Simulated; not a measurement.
# CH₅MoNO₂S: what the fields show

The calculation's input:

```
crystal:
  periodic: [false, false, false]
  atoms:
    - symbol: C
      position_ang: [-1.231592, -1.639939, 0.171339]
    - symbol: Mo
      position_ang: [0.043939, 1.116429, -0.109168]
    - symbol: "N"
      position_ang: [1.927180, 0.965190, -0.425004]
    - symbol: O
      position_ang: [-0.815415, -0.475168, -0.479626]
    - symbol: O
      position_ang: [-0.552700, 2.313839, -1.110992]
    - symbol: S
      position_ang: [-0.253608, 1.556147, 1.948288]
    - symbol: H
      position_ang: [-0.437157, -2.404504, 0.135966]
    - symbol: H
      position_ang: [-1.477407, -1.432339, 1.227253]
    - symbol: H
      position_ang: [-2.124593, -2.039401, -0.335236]
    - symbol: H
      position_ang: [2.610403, 0.658902, 0.261999]
    - symbol: H
      position_ang: [2.376151, 1.323647, -1.264218]
basis:
  gaussian:
    orbitals: def2-SVPD
hamiltonian:
  xc: {name: PBE0}
output:
  forces: true
  orbitals: {seedname: orbitals}
```

Command:

```sh
dft run input.yaml --threads 2 --pin off --max-ram 6090MiB --events-out events.jsonl --progress --plain --runs-dir runs
```

Geometry: PBE0-D4/def2-SVP; core potentials replace the inner electrons of Mo.

These are results of an electronic-structure code, isolated molecule in a Gaussian basis; Kohn-Sham density functional theory, functional PBE0, not measurements.

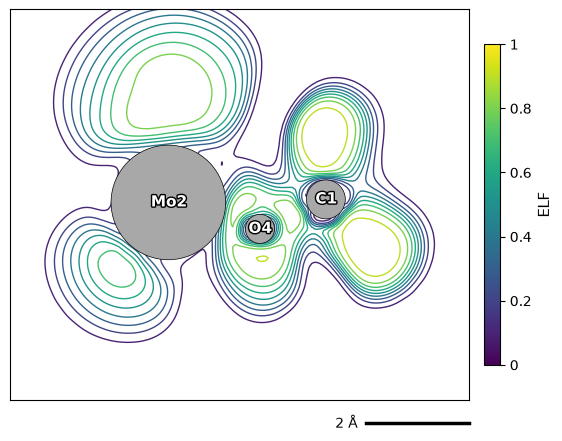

Figure 1. Electron localisation function on the plane of atoms C1, O4 and Mo2. Grey discs cover the atomic cores.

Q: What does the map show?

A:
- The plane passes through C, Mo and O nuclei.
- C–O (1.40 Å): the ELF peaks at about 0.90 between the atoms (a shared but strongly polarised pair).
- Mo–O (1.85 Å): the ELF peaks at about 0.80 in the valence shell of O, 0.6 Å from its nucleus, and drops to about 0.25 between the two atoms.

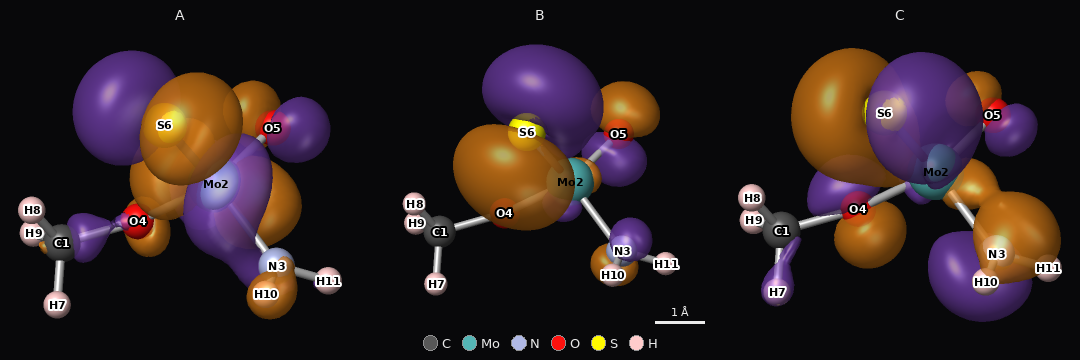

Figure 2. Three frontier orbitals at ±0.1 Å⁻³ᐟ² (orange and purple are the two phases), in no order.

Q: Which picture is the HOMO−1, the HOMO and the LUMO?

A: C is the HOMO−1 (−7.83 eV). It lies mainly on S6 (about 45 %), N3 (about 20 %), Mo2 (about 15 %) and O4 (about 10 %); largely a combination of lone pairs on S6, N3 and O4. B is the HOMO (−7.51 eV). Its weight (Hirshfeld) is mainly on S6 (about 70 %), O5 (about 15 %) and Mo2 (about 10 %); largely a lone pair of S6. A is the LUMO (−2.70 eV). It lies mainly on Mo2 (about 50 %), S6 (about 30 %) and O5 (about 10 %).

Q: What is the HOMO–LUMO gap?

A: 4.81 eV between the orbital energies.

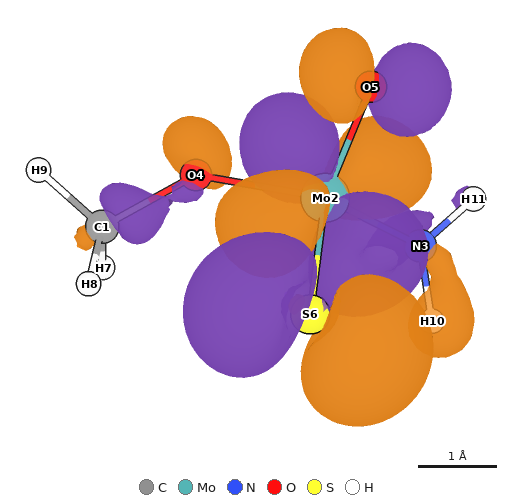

Figure 3. The LUMO at ±0.1 Å⁻³ᐟ² (orange and purple are the two phases), seen from one side.

Q: Where does this orbital lie, and at what energy?

A: It lies mainly on Mo2 (about 50 %), S6 (about 30 %) and O5 (about 10 %). Its energy is −2.70 eV.

Time and hardware: the run behind this (11 atoms in its input) took 9 s (wall time) on 2 threads of Arm Neoverse V1. The host was shared with other jobs. The program was a development build.
